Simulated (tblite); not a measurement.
## Geometry relaxation, with input and output: C5H8F3NSi (part 1 of 4)

The run: geometry relaxation of C5H8F3NSi, SMILES CN([SiH3])CC#CC(F)(F)F. Method and program: GFN2-xTB geometry optimisation, gas phase (tblite 0.8.0).

It belongs to a series of runs on one base structure; here: constitutional isomer.

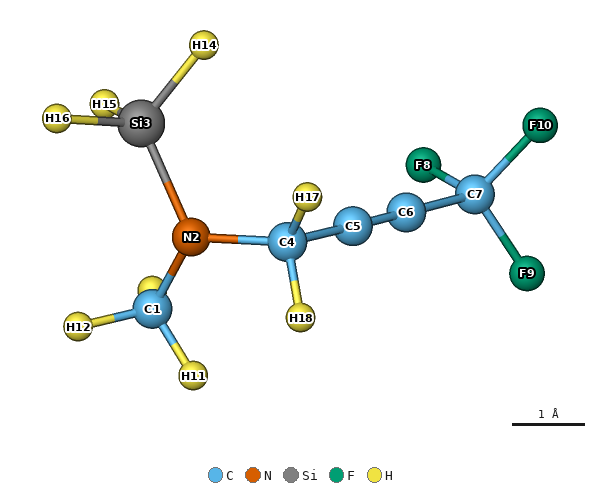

Figure 1. The starting structure (ball-and-stick view, seen at a tilt; atoms are numbered from 1 in the order of the input). Bond lengths as drawn: C–C 1.19 to 1.49 Å, C–F 1.37 to 1.40 Å, C–H 1.10 to 1.14 Å, C–N 1.41 Å, H–Si 1.46 to 1.49 Å and N–Si 1.75 Å.

**Results in brief**

```csv
quantity,value
outcome,converged
total energy,−914.3535 eV
hardware,"1 CPU thread, shared host"
wall time,0.72 s
peak memory,0.18 GiB
```

**Input**
```
{"job": {"kind": "relax", "xc": "GFN2-xTB", "basis": "xTB"}, "charge": 0, "multiplicity": 1}
C     -1.640400    -0.871400    -1.146200
N     -1.467200    -0.180300     0.071800
Si    -1.800400     1.541700     0.046000
C     -0.507600    -0.632400     0.994800
C      0.861000    -0.443100     0.552100
C      1.983800    -0.276000     0.185300
C      3.397000    -0.066000    -0.235000
F      3.377200     0.693600    -1.380900
F      4.063700    -1.243200    -0.483500
F      4.088100     0.572100     0.801300
H     -1.321700    -1.925400    -1.033500
H     -2.757800    -0.930700    -1.372100
H     -1.074800    -0.436400    -1.978500
H     -1.111400     2.319200     1.078300
H     -1.532600     2.164000    -1.255300
H     -3.256300     1.732100     0.269600
H     -0.643300    -0.252600     2.054100
H     -0.665900    -1.759000     1.113500
```

The first line tells a small driver script what to run in tblite; the rest is the geometry in Å.

Launch command:
```bash
OMP_NUM_THREADS=1 python <driver script> task.json out
```

**What the program printed**
```
step      E/eV     max force
  0    -913.75442    2.579
  1    -914.00608    3.241
  2    -914.00716    4.976
  3    -914.15798    0.523
  4    -914.18003    0.394
  5    -914.20367    0.252
  6    -914.20973    0.185
  7    -914.21728    0.197
  8    -914.22067    0.158
  9    -914.22426    0.155
 10    -914.22671    0.116
 11    -914.22897    0.134
 12    -914.23093    0.106
 13    -914.23271    0.117
 14    -914.23409    0.079
 15    -914.23524    0.081
 16    -914.23643    0.078
 17    -914.23776    0.111
 18    -914.23909    0.099
 19    -914.24035    0.093
 20    -914.24167    0.104
 21    -914.24319    0.100
 22    -914.24491    0.106
 23    -914.24663    0.081
 24    -914.24820    0.096
 25    -914.24975    0.091
 26    -914.25166    0.117
 27    -914.25409    0.127
 28    -914.25672    0.163
 29    -914.25950    0.182
 30    -914.26262    0.157
 31    -914.26609    0.143
 32    -914.27052    0.194
 33    -914.27604    0.197
 34    -914.27940    0.339
 35    -914.28543    0.161
 36    -914.28903    0.133
 37    -914.29455    0.216
 38    -914.29835    0.158
 39    -914.30583    0.138
 40    -914.31145    0.116
 41    -914.31267    0.151
 42    -914.31512    0.109
 43    -914.31750    0.102
 44    -914.32009    0.110
 45    -914.32176    0.096
 46    -914.32333    0.090
 47    -914.32482    0.094
 48    -914.32593    0.087
 49    -914.32663    0.060
 50    -914.32716    0.052
 51    -914.32764    0.048
 52    -914.32811    0.062
 53    -914.32851    0.052
 54    -914.32894    0.055
 55    -914.32944    0.054
 56    -914.33007    0.063
 57    -914.33076    0.066
 58    -914.33141    0.065
 59    -914.33197    0.057
 60    -914.33250    0.048
 61    -914.33304    0.064
 62    -914.33361    0.066
 63    -914.33412    0.054
 64    -914.33456    0.052
 65    -914.33499    0.053
 66    -914.33550    0.057
 67    -914.33616    0.068
 68    -914.33709    0.076
 69    -914.33830    0.078
 70    -914.33954    0.074
 71    -914.34052    0.057
 72    -914.34123    0.052
 73    -914.34173    0.056
 74    -914.34217    0.046
 75    -914.34272    0.063
 76    -914.34336    0.074
 77    -914.34416    0.076
 78    -914.34506    0.062
 79    -914.34579    0.053
 80    -914.34688    0.059
 81    -914.34774    0.069
 82    -914.34847    0.074
 83    -914.34912    0.072
 84    -914.34994    0.064
 85    -914.35077    0.074
 86    -914.35074    0.133
 87    -914.35168    0.042
 88    -914.35190    0.037
 89    -914.35220    0.031
 90    -914.35237    0.026
 91    -914.35254    0.023
 92    -914.35263    0.021
 93    -914.35273    0.022
 94    -914.35283    0.022
 95    -914.35293    0.033
 96    -914.35302    0.036
 97    -914.35310    0.028
 98    -914.35316    0.018
 99    -914.35320    0.015
100    -914.35323    0.014
101    -914.35327    0.013
102    -914.35330    0.012
103    -914.35333    0.011
104    -914.35336    0.015
105    -914.35338    0.031
106    -914.35340    0.033
107    -914.35343    0.011
108    -914.35346    0.012
109    -914.35346    0.009
```

**Trajectory as extended XYZ (Å, eV, eV/Å), 44 of the 110 frames kept, from step=0 to step=109**
```
18
Properties=species:S:1:pos:R:3:forces:R:3 step=0 energy=-913.75442
C    -1.6404   -0.8714   -1.1462   -1.0010  -1.4090  -0.6340
N    -1.4672   -0.1803    0.0718   -0.7210   2.3980   0.6170
Si   -1.8004    1.5417    0.0460   -0.6950   0.1970  -0.0360
C    -0.5076   -0.6324    0.9948    0.3510  -2.0100   1.2010
C     0.8610   -0.4431    0.5521   -0.5980  -0.0980   0.6590
C     1.9838   -0.2760    0.1853    1.8870   0.0310  -0.4580
C     3.3970   -0.0660   -0.2350   -0.6910  -0.0410   0.5040
F     3.3772    0.6936   -1.3809    0.7440  -0.6720   1.2570
F     4.0637   -1.2432   -0.4835   -0.6110   1.4390   0.1240
F     4.0881    0.5721    0.8013   -0.6200  -0.6250  -1.7530
H    -1.3217   -1.9254   -1.0335   -0.0080   0.3370  -0.0590
H    -2.7578   -0.9307   -1.3721    1.3090   0.3250  -0.0400
H    -1.0748   -0.4364   -1.9785   -0.2830  -0.0880  -0.0390
H    -1.1114    2.3192    1.0783    0.1260  -0.3120   0.0000
H    -1.5326    2.1640   -1.2553    0.1670  -0.1380  -0.0150
H    -3.2563    1.7321    0.2696    0.2230  -0.2270  -0.0080
H    -0.6433   -0.2526    2.0541    0.0910   0.1150  -1.2220
H    -0.6659   -1.7590    1.1135    0.3280   0.7780  -0.0990
18
Properties=species:S:1:pos:R:3:forces:R:3 step=3 energy=-914.15798
C    -1.6592   -0.8927   -1.1513    0.2570   0.2150   0.4020
N    -1.4775   -0.1355    0.0872    0.1240   0.0040  -0.0080
Si   -1.8245    1.5640    0.0446   -0.0950   0.1470  -0.0160
C    -0.5001   -0.6729    1.0147    0.0620   0.1500  -0.3810
C     0.8710   -0.4455    0.5683    0.0370  -0.1570   0.2900
C     1.9998   -0.2845    0.1861   -0.3540  -0.2250   0.1970
C     3.3750   -0.0663   -0.2210   -0.2570  -0.0280   0.0060
F     3.4066    0.6755   -1.3420    0.3490   0.0970   0.0990
F     4.0452   -1.2007   -0.4812   -0.0780  -0.0120  -0.0670
F     4.0716    0.5567    0.7448    0.0710   0.1870  -0.2180
H    -1.3199   -1.9210   -1.0327    0.0290  -0.0020   0.1000
H    -2.7233   -0.9198   -1.3781    0.0230   0.1340  -0.1810
H    -1.0901   -0.4436   -1.9763   -0.2350  -0.1260   0.0380
H    -1.1066    2.3057    1.0781    0.1060  -0.1970   0.0530
H    -1.5257    2.1588   -1.2565    0.1280  -0.0370  -0.0970
H    -3.2537    1.7238    0.2701   -0.2590  -0.0930   0.0470
H    -0.6397   -0.2467    2.0161    0.0480   0.1760  -0.2330
H    -0.6577   -1.7488    1.1107    0.0420  -0.2330  -0.0300
18
Properties=species:S:1:pos:R:3:forces:R:3 step=5 energy=-914.20367
C    -1.6518   -0.8852   -1.1325   -0.0990  -0.0610  -0.1000
N    -1.4715   -0.1269    0.0890    0.0340   0.1600  -0.0510
Si   -1.8341    1.5755    0.0432   -0.0380  -0.0650  -0.0150
C    -0.4987   -0.6730    1.0012   -0.1570  -0.1250   0.1530
C     0.8691   -0.4563    0.5891    0.1750  -0.0850   0.0230
C     1.9914   -0.2974    0.1942   -0.0690  -0.0600   0.0270
C     3.3593   -0.0678   -0.2190    0.1630   0.0260  -0.0580
F     3.4301    0.6791   -1.3312    0.0100   0.1160  -0.0820
F     4.0367   -1.1965   -0.4846   -0.0920  -0.1670  -0.0230
F     4.0728    0.5661    0.7249    0.0190   0.1470   0.0820
H    -1.3178   -1.9197   -1.0253   -0.0030   0.0950   0.1590
H    -2.7143   -0.9098   -1.3886    0.0580   0.0910   0.0000
H    -1.1049   -0.4516   -1.9743    0.0120  -0.0050  -0.0280
H    -1.0993    2.2913    1.0816    0.0730  -0.1450   0.0580
H    -1.5168    2.1557   -1.2625    0.0780  -0.0260  -0.0440
H    -3.2690    1.7167    0.2730   -0.1510  -0.0740   0.0170
H    -0.6361   -0.2353    1.9954   -0.0030   0.1210  -0.0600
H    -0.6538   -1.7586    1.1078   -0.0080   0.0540  -0.0580
18
Properties=species:S:1:pos:R:3:forces:R:3 step=8 energy=-914.22067
C    -1.6535   -0.8825   -1.1316    0.0180   0.0470  -0.0480
N    -1.4632   -0.1155    0.0832    0.0590  -0.0410  -0.0440
Si   -1.8437    1.5785    0.0415   -0.0370   0.0100   0.0030
C    -0.5058   -0.6776    1.0035    0.1130   0.0830  -0.0210
C     0.8752   -0.4715    0.6031   -0.0050  -0.0460  -0.0310
C     1.9921   -0.3057    0.1964    0.1250   0.0790  -0.0560
C     3.3643   -0.0652   -0.2222   -0.0210   0.0230   0.0130
F     3.4411    0.6893   -1.3323   -0.0450  -0.0450   0.0100
F     4.0239   -1.2071   -0.4876   -0.0190   0.0530   0.0190
F     4.0741    0.5811    0.7215   -0.0160  -0.0600  -0.0170
H    -1.3176   -1.9114   -1.0055   -0.0350   0.0140   0.0830
H    -2.7101   -0.8967   -1.3936   -0.0890   0.0290   0.0230
H    -1.1091   -0.4560   -1.9768    0.0860  -0.0030  -0.0540
H    -1.0897    2.2688    1.0882   -0.0060  -0.1230   0.0100
H    -1.5056    2.1511   -1.2678    0.0090  -0.0280   0.0440
H    -3.2883    1.7056    0.2751    0.0230  -0.0540  -0.0240
H    -0.6365   -0.2178    1.9845   -0.0510   0.0400   0.0680
H    -0.6563   -1.7611    1.1020   -0.1110   0.0240   0.0200
18
Properties=species:S:1:pos:R:3:forces:R:3 step=10 energy=-914.22671
C    -1.6542   -0.8791   -1.1366    0.0450   0.0390   0.0470
N    -1.4553   -0.1122    0.0769    0.0550   0.0190   0.0000
Si   -1.8495    1.5780    0.0410    0.0210  -0.0260   0.0050
C    -0.5024   -0.6747    1.0051    0.0490   0.0540  -0.0630
C     0.8821   -0.4805    0.6041   -0.0040   0.0100  -0.0220
C     1.9972   -0.3031    0.1943   -0.0820   0.0580   0.0240
C     3.3675   -0.0621   -0.2234   -0.0810  -0.0130   0.0070
F     3.4406    0.6911   -1.3341    0.0020  -0.0440   0.0060
F     4.0177   -1.2096   -0.4875    0.0560   0.0780   0.0060
F     4.0741    0.5835    0.7215    0.0320  -0.0620  -0.0330
H    -1.3207   -1.9061   -0.9906   -0.0570  -0.0120  -0.0190
H    -2.7147   -0.8890   -1.3930    0.0130   0.0260   0.0150
H    -1.1030   -0.4578   -1.9824    0.0260  -0.0500  -0.0170
H    -1.0863    2.2498    1.0921   -0.0270  -0.0830   0.0190
H    -1.5003    2.1472   -1.2666   -0.0150  -0.0040   0.0430
H    -3.2949    1.6967    0.2740    0.0310  -0.0380  -0.0290
H    -0.6406   -0.2077    1.9856    0.0040  -0.0250  -0.0450
H    -0.6662   -1.7581    1.1012   -0.0700   0.0740   0.0560
18
Properties=species:S:1:pos:R:3:forces:R:3 step=13 energy=-914.23271
C    -1.6508   -0.8731   -1.1372   -0.0020  -0.0490  -0.0040
N    -1.4412   -0.1052    0.0696   -0.0080   0.0300  -0.0290
Si   -1.8525    1.5748    0.0411    0.0220   0.0110   0.0020
C    -0.4972   -0.6677    1.0018   -0.1050  -0.0400   0.0320
C     0.8850   -0.4879    0.6037   -0.0220   0.0280   0.0100
C     1.9958   -0.2927    0.1938   -0.0300   0.0070   0.0110
C     3.3638   -0.0603   -0.2242    0.0560   0.0020  -0.0150
F     3.4397    0.6882   -1.3362   -0.0070   0.0220  -0.0370
F     4.0186   -1.2040   -0.4870    0.0240  -0.0390  -0.0170
F     4.0782    0.5789    0.7181    0.0230   0.0210   0.0180
H    -1.3316   -1.9027   -0.9794   -0.0390  -0.0380  -0.0540
H    -2.7144   -0.8767   -1.3900    0.0800   0.0490   0.0060
H    -1.0943   -0.4670   -1.9890   -0.0100  -0.0580   0.0260
H    -1.0862    2.2207    1.1002   -0.0100  -0.0030   0.0730
H    -1.4973    2.1440   -1.2605   -0.0140   0.0480  -0.0130
H    -3.2976    1.6827    0.2688   -0.0030  -0.0210  -0.0230
H    -0.6427   -0.2001    1.9802    0.0470   0.0240  -0.0250
H    -0.6841   -1.7455    1.1077   -0.0020   0.0040   0.0380
18
Properties=species:S:1:pos:R:3:forces:R:3 step=15 energy=-914.23524
C    -1.6482   -0.8730   -1.1365   -0.0030  -0.0430  -0.0320
N    -1.4347   -0.1005    0.0643   -0.0220  -0.0290  -0.0110
Si   -1.8522    1.5748    0.0414    0.0020   0.0460   0.0020
C    -0.5008   -0.6661    1.0008    0.0100  -0.0040   0.0260
C     0.8834   -0.4895    0.6048   -0.0070   0.0070  -0.0020
C     1.9931   -0.2873    0.1946    0.0690  -0.0150  -0.0140
C     3.3643   -0.0595   -0.2253    0.0230   0.0070  -0.0010
F     3.4396    0.6879   -1.3392   -0.0050   0.0070   0.0040
F     4.0210   -1.2031   -0.4880   -0.0310  -0.0210  -0.0100
F     4.0819    0.5779    0.7168   -0.0090   0.0240  -0.0090
H    -1.3399   -1.9046   -0.9784   -0.0180  -0.0660  -0.0230
H    -2.7089   -0.8671   -1.3887   -0.0200   0.0390  -0.0240
H    -1.0910   -0.4762   -1.9903    0.0300  -0.0300  -0.0060
H    -1.0871    2.2065    1.1096   -0.0170   0.0200   0.0680
H    -1.4969    2.1462   -1.2585   -0.0090   0.0640  -0.0170
H    -3.2990    1.6744    0.2646   -0.0010  -0.0080  -0.0200
H    -0.6402   -0.1947    1.9755    0.0120   0.0650   0.0470
H    -0.6931   -1.7398    1.1141   -0.0050  -0.0610   0.0210
18
Properties=species:S:1:pos:R:3:forces:R:3 step=18 energy=-914.23909
C    -1.6452   -0.8790   -1.1397   -0.0100   0.0220   0.0060
N    -1.4281   -0.0980    0.0564    0.0090  -0.0450   0.0420
Si   -1.8499    1.5790    0.0422    0.0170  -0.0450  -0.0010
C    -0.5035   -0.6643    1.0036    0.0950   0.0260  -0.0090
C     0.8838   -0.4904    0.6043    0.0310  -0.0340  -0.0040
C     1.9943   -0.2827    0.1956    0.0040  -0.0460   0.0160
C     3.3673   -0.0577   -0.2273   -0.0550  -0.0050   0.0050
F     3.4386    0.6885   -1.3430    0.0140  -0.0060   0.0270
F     4.0200   -1.2043   -0.4910   -0.0410   0.0230   0.0010
F     4.0867    0.5799    0.7133   -0.0090   0.0080  -0.0360
H    -1.3560   -1.9175   -0.9810   -0.0340  -0.0020   0.0200
H    -2.7043   -0.8476   -1.3913   -0.0540  -0.0090  -0.0620
H    -1.0804   -0.4950   -1.9936    0.0510  -0.0200  -0.0150
H    -1.0927    2.1891    1.1334   -0.0570   0.0150  -0.0090
H    -1.4982    2.1604   -1.2568    0.0010   0.0540   0.0400
H    -3.3006    1.6616    0.2548    0.0140   0.0150  -0.0150
H    -0.6347   -0.1779    1.9744   -0.0140   0.0130  -0.0130
H    -0.7061   -1.7377    1.1272    0.0400   0.0370   0.0060
18
Properties=species:S:1:pos:R:3:forces:R:3 step=20 energy=-914.24167
C    -1.6448   -0.8827   -1.1424   -0.0180   0.0230   0.0140
N    -1.4246   -0.1006    0.0547    0.0030   0.0010   0.0010
Si   -1.8468    1.5786    0.0427    0.0040  -0.0770  -0.0050
C    -0.4986   -0.6621    1.0059   -0.0230  -0.0030  -0.0130
C     0.8862   -0.4929    0.6034    0.0240  -0.0370   0.0200
C     1.9969   -0.2838    0.1972   -0.0410  -0.0260   0.0190
C     3.3661   -0.0569   -0.2282    0.0060  -0.0020  -0.0100
F     3.4384    0.6885   -1.3433   -0.0080   0.0150  -0.0160
F     4.0159   -1.2039   -0.4929    0.0000  -0.0150  -0.0030
F     4.0885    0.5820    0.7085    0.0020   0.0080   0.0010
H    -1.3691   -1.9269   -0.9823   -0.0570   0.0650   0.0340
H    -2.7052   -0.8361   -1.3983    0.0430  -0.0190  -0.0460
H    -1.0693   -0.5086   -1.9962    0.0110  -0.0280   0.0400
H    -1.1016    2.1814    1.1483   -0.0640   0.0060  -0.0460
H    -1.4995    2.1753   -1.2526    0.0150   0.0300   0.0750
H    -3.2997    1.6554    0.2472    0.0210   0.0130  -0.0130
H    -0.6317   -0.1659    1.9736    0.0070  -0.0250  -0.0610
H    -0.7099   -1.7344    1.1362    0.0760   0.0710   0.0090
```

Hardware used: one thread of AMD EPYC 9R45. The machine was shared with other jobs.
